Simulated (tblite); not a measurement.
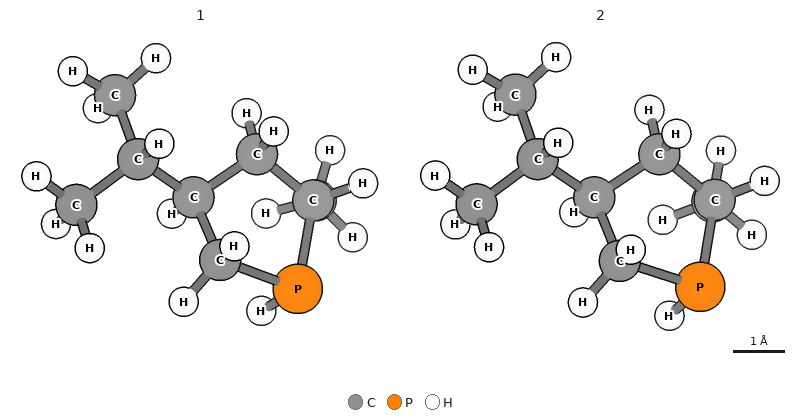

Two geometries of C₈H₁₇P, drawn at one scale. One is the start of a relaxation, the other its converged end. A ball-and-stick model, seen at a tilt.

Method: GFN2-xTB geometry optimisation, gas phase in tblite 0.8.0. 

Q: Which of the two is the end point?

A: Structure 1 is the relaxed one. The energy falls by 0.080 eV in 70 geometry steps. An H atom moves most after the best rigid fit: 0.19 Å. By element the largest moves are H 0.19 Å, P 0.08 Å, C 0.07 Å. Some distances before and after: C–H 1.110 → 1.088 Å, C–C 1.547 → 1.531 Å, C–C 1.516 → 1.529 Å, C–H 1.087 → 1.096 Å. Bond angles that change, for instance: C–P–H 96.5° → 93.9°, C–C–H 111.6° → 113.7°, C–P–H 96.6° → 94.5°.

Run time: the GFN2-xTB geometry optimisation behind this (26 atoms in its input) took 0.69 s on one thread of Arm Neoverse V1, with a peak memory of 0.18 GiB. The host was shared with other jobs, which can slow a run.
